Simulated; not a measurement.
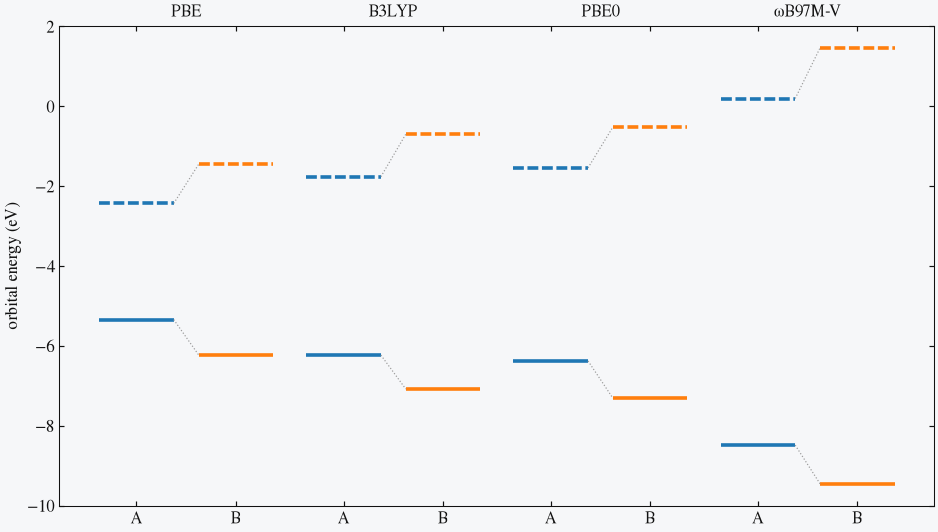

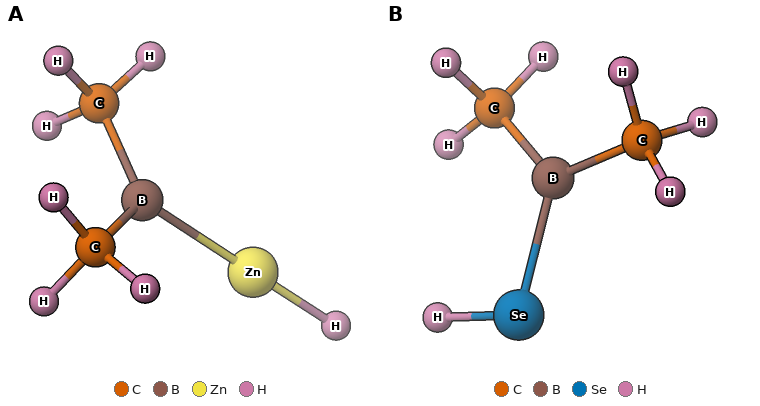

One change: A, C₂H₇BZn (SMILES C[B](C)[ZnH]), becomes B, C₂H₇BSe (SMILES CB(C)[SeH]). ZnH on B is replaced by SeH. HOMO (solid) and LUMO (dashed) computed in def2-TZVPP at PBE0-D4/def2-TZVP geometries, both minima by their frequencies, gas phase. Empty levels above zero depend strongly on the basis.

> What does the change do to HOMO and LUMO?

PBE: the HOMO falls by 0.88 eV, the LUMO rises by 0.98 eV, and the separation goes from 2.91 to 4.77 eV. B3LYP: the HOMO falls by 0.85 eV, the LUMO rises by 1.06 eV, and the separation goes from 4.47 to 6.38 eV. PBE0: the HOMO falls by 0.93 eV, the LUMO rises by 1.02 eV, and the separation goes from 4.84 to 6.79 eV. ωB97M-V: the HOMO falls by 0.97 eV, the LUMO rises by 1.27 eV, and the separation goes from 8.68 to 10.92 eV.

> Do the functionals agree on the effect?

They agree on the direction for both levels; the HOMO shift lies between −0.97 and −0.85 eV and the LUMO shift between 0.98 and 1.27 eV, while the separations themselves differ by up to 6.1 eV between functionals.
